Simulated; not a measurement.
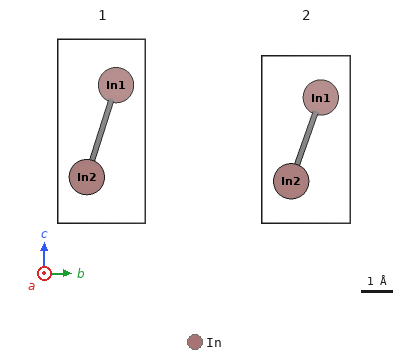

Two geometries of a crystal of In (built on the hcp type) (coarse preliminary run), drawn at one scale. One is the start of a relaxation, the other its converged end. Style: ball-and-stick. Shown: the cell of the calculation, along the a axis.

Computed with DFT PBE, scalar-relativistic, plane waves, PAW. (plane-wave cutoff 420 eV; k-point mesh 8 × 8 × 4; occupations gaussian; smearing width 0.05 eV; no spin polarisation; cell and atoms relaxed; force threshold 0.03 eV/Å; at most 60 steps)

> Which of the two is the end point?

Structure 1 is the relaxed one. The atoms keep their places relative to the cell (all moves are under 0.005 Å). The volume changes by +7.1 %, with a = b 3.332 → 3.289 Å (−1.3 %), c 5.442 → 5.978 Å (+9.8 %). Some distances before and after: In1–In2 3.332 → 3.541 Å, In1–In1 3.332 → 3.289 Å. The space group stays P6_3/mmc (No. 194). After 6 accepted moves (7 points after the start) the energy has fallen by 70.7 meV per cell of the calculation. All forces vanish by symmetry, so only the cell relaxes. The pressure goes from 2.23 to 0.01 GPa. The SCF was repeated once at an unchanged geometry on a basis and grid sized afresh for the cell, which shifted the energy by 0.7 meV per cell of the calculation at most.

Time and hardware: the PBE cell relaxation behind this (2 atoms in its input) took 3.1 s of wall time on 4 threads (processor not recorded). The program was a development build.
